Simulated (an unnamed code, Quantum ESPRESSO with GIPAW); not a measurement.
# Telling kinds of boron apart in CaB₂O₄ glass

The model of borate glass has 42 atoms (Ca₆B₁₂O₂₄). It was melted and quenched by classical molecular dynamics and then relaxed with PBEsol. Each point is one B atom, with its shielding from a GIPAW calculation (PBEsol, Quantum ESPRESSO) and its coupling from the field gradient by the unnamed code. The number in square brackets counts the bonded anions.

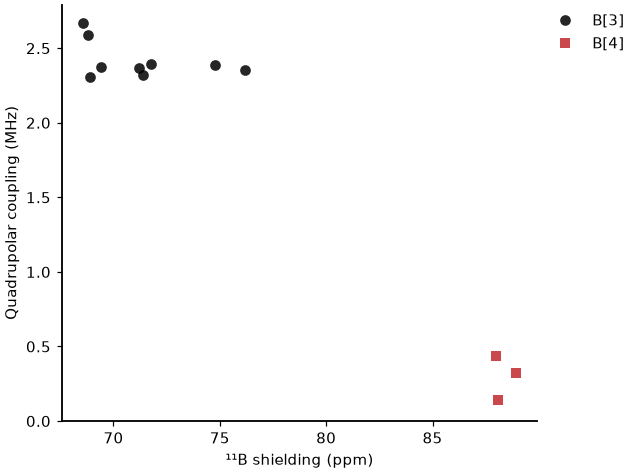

B[3] averages 71.2 ppm and B[4] 88.3 ppm. The two don't overlap on this axis. The coupling parts them too: 2.4 MHz on average for the first, 0.3 MHz for the second. Three bonds in a plane make a far less symmetric field than a tetrahedron. With so few atoms and so fast a quench the model tells how the surroundings show in the spectrum, not how common each is in a real glass.

Wall times in the study that this comes from, which may hold more runs than are used here (PBEsol, CaB2O4, 42 atoms), on shared hosts:

| program | run | k-mesh | cutoff | hardware | wall time |
| --- | --- | --- | --- | --- | --- |
| unnamed code | cell relaxation | 2×2×2 | 420 eV | 4 threads of Arm Neoverse V1 | 3.2 min |
| unnamed code | SCF and fields at the nuclei | 2×2×2 | 420 eV | 4 threads of Arm Neoverse V1 | 26 s |

Each time is that of one step. Some steps read the files of earlier runs, which need not all be listed here.

[This study's Quantum ESPRESSO runs used a patched development version (8.0dev).]
